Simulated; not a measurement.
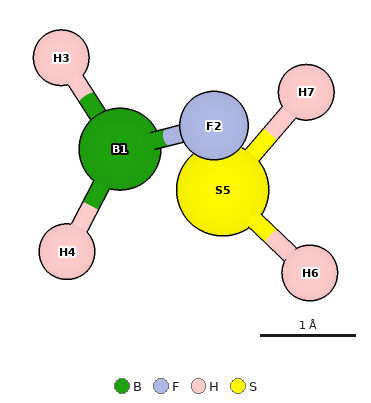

The structure as given in the input (ball-and-stick view, seen at a tilt; atoms are numbered from 1 in the order of the input). Bond lengths as drawn: B–F 1.36 Å, B–H 1.22 Å and H–S 1.35 Å.

## BH₄SF: nudged elastic band

The run: nudged elastic band of BH₄SF. Method and program: RKS PBE0/def2-SVP.

One setting was made poor on purpose. It belongs to a series of runs on one base structure; here: band between the two ends. Figures and captions count atoms from 1; the log counts them from 0 in places.

The input
```yaml
crystal:
  periodic: [false, false, false]
  atoms:
    - { symbol: B, position_ang: [-0.002121, 0.028181, 0.005911] }
    - { symbol: F, position_ang: [-0.582245, 0.490583, 1.143543] }
    - { symbol: H, position_ang: [1.196611, 0.206254, -0.112738] }
    - { symbol: H, position_ang: [-0.700221, -0.014492, -0.990848] }
    - { symbol: S, position_ang: [0.110582, -2.165262, 0.313185] }
    - { symbol: H, position_ang: [-1.15368, -2.389069, 0.736314] }
    - { symbol: H, position_ang: [0.603575, -2.185696, 1.571835] }
basis:
  gaussian: { orbitals: def2-SVP }
hamiltonian:
  xc: pbe0
neb:
  order_check: false
  images: 1
  f_tol: 0.05
  max_iterations: 60
  climbing: false
  final_atoms:
    - { symbol: B, position_ang: [0.14519203, -0.53062786, -0.40454938] }
    - { symbol: F, position_ang: [-0.15249804, 0.1046157, 2.15534727] }
    - { symbol: H, position_ang: [1.20515624, 0.03282311, -0.46464617] }
    - { symbol: H, position_ang: [-0.89519999, -0.03738935, -0.74288951] }
    - { symbol: S, position_ang: [0.2293242, -2.24657721, 0.10463424] }
    - { symbol: H, position_ang: [-1.0847206, -2.55894283, 0.02848553] }
    - { symbol: H, position_ang: [0.02524715, -0.79340255, 1.99082003] }
  initial_path:
    images:
      - { positions_ang: [[-0.002121, 0.028181, 0.005911], [-0.582245, 0.490583, 1.143543], [1.196611, 0.206254, -0.112738], [-0.700221, -0.014492, -0.990848], [0.110582, -2.165262, 0.313185], [-1.15368, -2.389069, 0.736314], [0.603575, -2.185696, 1.571835]] }
      - { positions_ang: [[0.08779298, -0.02596649, -0.02921729], [-0.01408103, 0.04996011, 1.63594241], [1.1497351, -0.12787634, -0.55633071], [-0.90155628, 0.02183997, -0.6886548], [-0.01971767, -2.0698769, 0.75000925], [-0.7826117, -2.86110057, -0.11716953], [-0.04706039, -1.01648078, 1.67262267]] }
      - { positions_ang: [[0.14519203, -0.53062786, -0.40454938], [-0.15249804, 0.1046157, 2.15534727], [1.20515624, 0.03282311, -0.46464617], [-0.89519999, -0.03738935, -0.74288951], [0.2293242, -2.24657721, 0.10463424], [-1.0847206, -2.55894283, 0.02848553], [0.02524715, -0.79340255, 1.99082003]] }
```

Hardware: 1 thread of Intel Xeon (Granite Rapids), 192 GiB of memory available, shared host.

Command:
```bash
dft run input.yaml --threads 1 --pin off --max-ram 2048MiB --backend cpu --events-out ev --progress --plain --runs-dir out
```

What the program printed
```
Engine: dft, x86_64-unknown-linux-gnu
Functional definition: PBE0
  parameter a = 0.25
  parameter kappa = 0.804
  parameter beta = 0.06672455060314922
  exchange = (1 - a)*pbe_x(kappa = kappa, mu = beta*pi^2/3) + a*exact_x
  correlation = pbe_c(beta = beta)
700 factors; integrals over basis functions are off by at most 4.0e-4 eV
mean field evaluation 1: about -14279.3162 eV, gradient 2.7e1 eV
mean field evaluation 2: about -14278.9986 eV, gradient 3.5e1 eV
mean field evaluation 4: about -14281.0805 eV, gradient 1.1e0 eV
mean field evaluation 8: about -14281.1172 eV, gradient 2.2e-2 eV
mean field -14281.11715759 eV, -524.8213754526 hartree, gradient 6.1e-5 eV, S^2 0.000000; 0 other end points of the search recorded, 0 dependent functions left out
the calculation of the forces begins
reference -14281.11718059 eV, -524.8213762976 hartree; 17, 17 occupied and 49, 49 virtual orbitals, 700 factors
702 factors; integrals over basis functions are off by at most 1.3e-3 eV
mean field evaluation 16: about -14280.4002 eV, gradient 2.5e0 eV
mean field -14280.44038386 eV, -524.7965044766 hartree, gradient 2.0e-5 eV, S^2 0.000000; 0 other end points of the search recorded, 0 dependent functions left out
the calculation of the forces begins
reference -14280.44040474 eV, -524.7965052439 hartree; 17, 17 occupied and 49, 49 virtual orbitals, 702 factors
NEB end point (image 0): max|allowed force component| = 2.557e-2 eV/Å (the criterion of neb.relax_end_points is 1.000e-2)
NEB end point (image 2): max|allowed force component| = 2.116e-2 eV/Å (the criterion of neb.relax_end_points is 1.000e-2)
701 factors; integrals over basis functions are off by at most 1.7e-3 eV
mean field evaluation 32: about -14277.9091 eV, gradient 7.1e-1 eV
mean field -14277.93651111 eV, -524.7044888504 hartree, gradient 3.8e-5 eV, S^2 0.000000; 0 other end points of the search recorded, 0 dependent functions left out
the calculation of the forces begins
reference -14277.93653239 eV, -524.7044896323 hartree; 17, 17 occupied and 49, 49 virtual orbitals, 701 factors
NEB iter   1: max|band force component| = 5.138e0 eV/Å  barrier→ = 3.1806 eV  barrier← = 2.5039 eV  Δτ_max = 0.2000 Å  (70 SCF iters)
these checks for a lower state are left out or cut short: starts, cluster_reference, orbital_swaps, neighbouring_geometries, increment
701 factors; integrals over basis functions are off by at most 1.5e-3 eV
mean field -14278.97264304 eV, -524.7425659965 hartree, gradient 9.5e-6 eV, S^2 0.000000; 0 other end points of the search recorded, 0 dependent functions left out
the calculation of the forces begins
reference -14278.97266419 eV, -524.7425667738 hartree; 17, 17 occupied and 49, 49 virtual orbitals, 701 factors
NEB iter   2: max|band force component| = 3.519e0 eV/Å  barrier→ = 2.1445 eV  barrier← = 1.4677 eV  Δτ_max = 0.2000 Å  (34 SCF iters)
these checks for a lower state are left out or cut short: starts, cluster_reference, orbital_swaps, neighbouring_geometries, increment
700 factors; integrals over basis functions are off by at most 1.2e-3 eV
mean field -14279.88925791 eV, -524.7762509715 hartree, gradient 9.2e-6 eV, S^2 0.000000; 0 other end points of the search recorded, 0 dependent functions left out
the calculation of the forces begins
reference -14279.88927901 eV, -524.7762517469 hartree; 17, 17 occupied and 49, 49 virtual orbitals, 700 factors
NEB iter   3: max|band force component| = 3.574e0 eV/Å  barrier→ = 1.2279 eV  barrier← = 0.5511 eV  Δτ_max = 0.1682 Å  (34 SCF iters)
these checks for a lower state are left out or cut short: starts, cluster_reference, orbital_swaps, neighbouring_geometries, increment
700 factors; integrals over basis functions are off by at most 8.4e-4 eV
mean field evaluation 64: about -14280.5471 eV, gradient 8.5e-6 eV
mean field -14280.54710709 eV, -524.8004264830 hartree, gradient 8.4e-6 eV, S^2 0.000000; 0 other end points of the search recorded, 0 dependent functions left out
the calculation of the forces begins
reference -14280.54712814 eV, -524.8004272567 hartree; 17, 17 occupied and 49, 49 virtual orbitals, 700 factors
NEB iter   4: max|band force component| = 1.602e0 eV/Å  barrier→ = 0.6768 eV  barrier← = 0.0000 eV  Δτ_max = 0.2000 Å  (28 SCF iters)
these checks for a lower state are left out or cut short: starts, cluster_reference, orbital_swaps, neighbouring_geometries, increment
700 factors; integrals over basis functions are off by at most 7.1e-4 eV
mean field -14280.69080631 eV, -524.8057073321 hartree, gradient 2.3e-5 eV, S^2 0.000000; 0 other end points of the search recorded, 0 dependent functions left out
the calculation of the forces begins
reference -14280.69082720 eV, -524.8057080997 hartree; 17, 17 occupied and 49, 49 virtual orbitals, 700 factors
NEB iter   5: max|band force component| = 5.148e-1 eV/Å  barrier→ = 0.6768 eV  barrier← = 0.0000 eV  Δτ_max = 0.0772 Å  (28 SCF iters)
these checks for a lower state are left out or cut short: starts, cluster_reference, orbital_swaps, neighbouring_geometries, increment
700 factors; integrals over basis functions are off by at most 7.0e-4 eV
mean field -14280.73568199 eV, -524.8073564827 hartree, gradient 1.1e-5 eV, S^2 0.000000; 0 other end points of the search recorded, 0 dependent functions left out
the calculation of the forces begins
reference -14280.73570298 eV, -524.8073572540 hartree; 17, 17 occupied and 49, 49 virtual orbitals, 700 factors
NEB iter   6: max|band force component| = 2.559e-1 eV/Å  barrier→ = 0.6768 eV  barrier← = 0.0000 eV  Δτ_max = 0.0428 Å  (29 SCF iters)
these checks for a lower state are left out or cut short: starts, cluster_reference, orbital_swaps, neighbouring_geometries, increment
700 factors; integrals over basis functions are off by at most 6.9e-4 eV
mean field -14280.74789475 eV, -524.8078052937 hartree, gradient 1.0e-5 eV, S^2 0.000000; 0 other end points of the search recorded, 0 dependent functions left out
the calculation of the forces begins
reference -14280.74791583 eV, -524.8078060683 hartree; 17, 17 occupied and 49, 49 virtual orbitals, 700 factors
NEB iter   7: max|band force component| = 1.632e-1 eV/Å  barrier→ = 0.6768 eV  barrier← = 0.0000 eV  Δτ_max = 0.0099 Å  (29 SCF iters)
these checks for a lower state are left out or cut short: starts, cluster_reference, orbital_swaps, neighbouring_geometries, increment
700 factors; integrals over basis functions are off by at most 6.9e-4 eV
mean field -14280.74631627 eV, -524.8077472855 hartree, gradient 1.0e-5 eV, S^2 0.000000; 0 other end points of the search recorded, 0 dependent functions left out
the calculation of the forces begins
reference -14280.74633738 eV, -524.8077480612 hartree; 17, 17 occupied and 49, 49 virtual orbitals, 700 factors
700 factors; integrals over basis functions are off by at most 6.9e-4 eV
mean field evaluation 96: about -14278.9311 eV, gradient 2.7e1 eV
mean field -14280.74631627 eV, -524.8077472855 hartree, gradient 1.0e-5 eV, S^2 0.000000; 1 other end points of the search recorded, 0 dependent functions left out
the calculation of the forces begins
reference -14280.74633738 eV, -524.8077480612 hartree; 17, 17 occupied and 49, 49 virtual orbitals, 700 factors
NEB iter   8: max|band force component| = 3.127e-2 eV/Å  barrier→ = 0.6768 eV  barrier← = 0.0000 eV  Δτ_max = 0.0000 Å  (55 SCF iters)
```

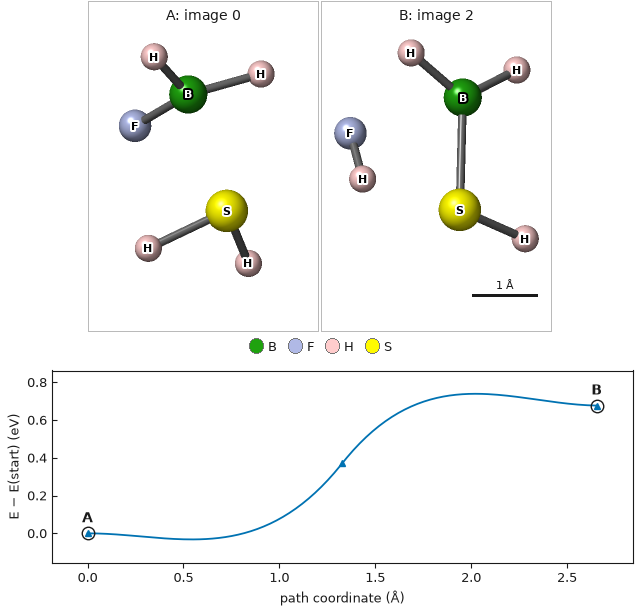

Images of the last band (counted from 0; ball-and-stick, seen at a tilt) above the energy along the path; the line is a cubic interpolation that uses the forces. No image lies above both ends; the end is 0.677 eV above the start. The path is 2.66 Å long. The band converged in 8 iterations.

```
Total energy: -14280.44040474 eV, -524.7965052439 hartree
Atom 0 at     0.145192    -0.530628    -0.404549 Å, force     0.017395     0.001296     0.003661 eV/Å
Atom 1 at    -0.152498     0.104616     2.155347 Å, force     0.004075    -0.018458    -0.000507 eV/Å
Atom 2 at     1.205156     0.032823    -0.464646 Å, force    -0.010340    -0.003779     0.000647 eV/Å
Atom 3 at    -0.895200    -0.037389    -0.742890 Å, force    -0.004089    -0.003485    -0.000938 eV/Å
Atom 4 at     0.229324    -2.246577     0.104634 Å, force    -0.010627    -0.000009    -0.004710 eV/Å
Atom 5 at    -1.084721    -2.558943     0.028486 Å, force     0.007640     0.003271     0.000515 eV/Å
Atom 6 at     0.025247    -0.793403     1.990820 Å, force    -0.004055     0.021164     0.001333 eV/Å
Dipole moment:    -0.145273    -0.368642    -0.122027 e Å
this run last wrote the band of iteration 8 to [file]
```

The last band as extended XYZ (Å, eV, eV/Å)
```
7
Properties=species:S:1:pos:R:3:forces:R:3 image=0 energy=-14281.11716
B    -0.0021    0.0282    0.0059    0.0061   0.0256   0.0010
F    -0.5822    0.4906    1.1435    0.0012  -0.0136  -0.0061
H     1.1966    0.2063   -0.1127   -0.0009  -0.0039   0.0000
H    -0.7002   -0.0145   -0.9908    0.0003  -0.0064   0.0002
S     0.1106   -2.1653    0.3132   -0.0096   0.0061   0.0056
H    -1.1537   -2.3891    0.7363   -0.0010  -0.0064  -0.0001
H     0.6036   -2.1857    1.5718    0.0040  -0.0014  -0.0007
7
Properties=species:S:1:pos:R:3:forces:R:3 image=1 energy=-14280.74632
B     0.0868   -0.1250    0.0357   -0.1057   0.5514   0.5905
F    -0.1599    0.2902    1.3829    0.0970   0.1894  -0.9687
H     1.1970    0.1115   -0.3880    0.0006   0.0793   0.0662
H    -0.8682   -0.0711   -0.7131    0.0291   0.0159   0.0730
S     0.2565   -2.1945    0.4873   -0.0564   0.0492   0.4296
H    -1.0189   -2.5608    0.2108    0.0369   0.0588   0.2496
H    -0.0209   -1.4799    1.6516   -0.0016  -0.9440  -0.4403
7
Properties=species:S:1:pos:R:3:forces:R:3 image=2 energy=-14280.44038
B     0.1452   -0.5306   -0.4045    0.0174   0.0013   0.0037
F    -0.1525    0.1046    2.1553    0.0041  -0.0185  -0.0005
H     1.2052    0.0328   -0.4646   -0.0103  -0.0038   0.0006
H    -0.8952   -0.0374   -0.7429   -0.0041  -0.0035  -0.0009
S     0.2293   -2.2466    0.1046   -0.0106   0.0000  -0.0047
H    -1.0847   -2.5589    0.0285    0.0076   0.0033   0.0005
H     0.0252   -0.7934    1.9908   -0.0041   0.0212   0.0013
```

Results in brief

| quantity | value |
| --- | --- |
| outcome | converged |
| highest image above the start | 0.677 eV |
| highest image above the end | 0.000 eV |
| wall time | 11 s |
| peak memory | 0.13 GiB |

Notes

A deliberately poor setting: few images. Whether the highest image is a saddle point, and of what order, was not checked.
